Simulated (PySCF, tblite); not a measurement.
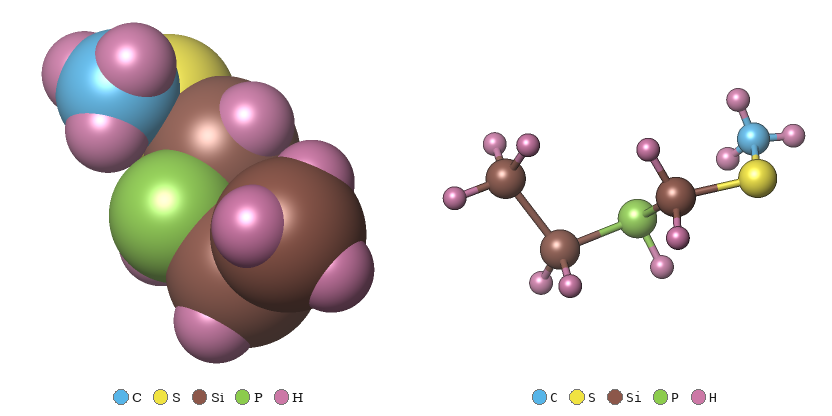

The same structure drawn twice, from different directions.

Computed geometry: GFN2-xTB optimisation. A GFN2-xTB frequency run at this geometry shows a minimum.

> Give the formula.

CH11PSSi3, 17 atoms: 1 carbon, 11 hydrogen, 1 phosphorus, 1 sulfur and 3 silicon.

> Which point group does it belong to?

C1.

The parts below concern this one geometry. Atoms keep their numbers from picture to picture.

## Electronic properties

A GFN2-xTB frequency run at this geometry shows a minimum. Properties computed with PBE0/pcSseg-1, gas phase (PySCF 2.14.0).

Predict the main results.

- dipole moment: 1.47 D
- HOMO energy (Kohn–Sham orbital): −6.82 eV
- LUMO energy (Kohn–Sham orbital): −0.47 eV
- HOMO–LUMO gap: 6.35 eV

## NMR shielding

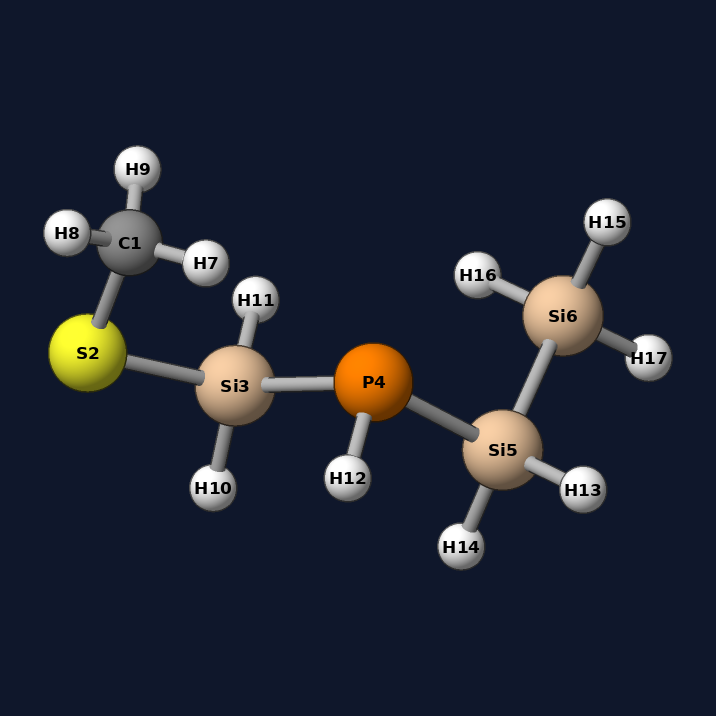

A GFN2-xTB frequency run at this geometry shows a minimum. Method: GIAO PBE0/pcSseg-1 NMR shielding, non-relativistic, gas phase (PySCF 2.14.0). Principal shieldings σ11 ≤ σ22 ≤ σ33, span Ω = σ33 − σ11, skew κ = 3(σiso − σ22)/Ω.

> Which Si atom has the most anisotropic shielding?

Si3, with a span of 155 ppm.

Give the shielding tensors of the Si atoms.

| atom | σ11 | σ22 | σ33 | σiso | Ω | κ |
| --- | --- | --- | --- | --- | --- | --- |
| Si3 | 284.2 | 386.5 | 438.8 | 369.9 | 154.6 | −0.32 |
| Si5 | 410.3 | 443.5 | 468.1 | 440.6 | 57.8 | −0.15 |
| Si6 | 452.2 | 467.1 | 478.2 | 465.8 | 26.0 | −0.14 |

Shieldings and span in ppm.

## Quadrupole coupling

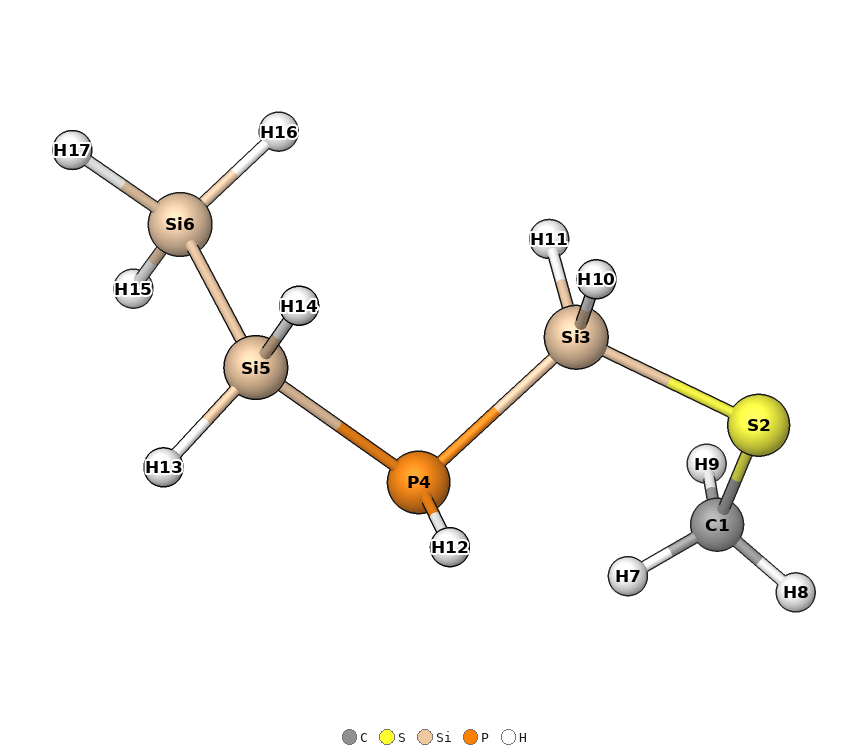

A GFN2-xTB frequency run at this geometry shows a minimum. Electric field gradients from the ground-state density, PBE0/pcSseg-1 (PySCF 2.14.0), non-relativistic apart from any core potentials.

Give the largest field-gradient component, the quadrupole coupling constant and the asymmetry for 33S at S2 (Q = −67.81 mb).

```
atom  V_zz (a.u.)  e²qQ/h (MHz)     η
  S2       −2.313          36.9  0.80
```

The geometry is semi-empirical. Around P, Si such bond lengths and angles can be off by a tenth of an ångström or more and by several degrees, and values that hang on the shape move with them.

Wall times with 17 atoms in the input: PBE0/pcSseg-1 NMR shielding in PySCF, 57 s, on one thread of Arm Neoverse N1. The hosts were shared, so the times are rough.
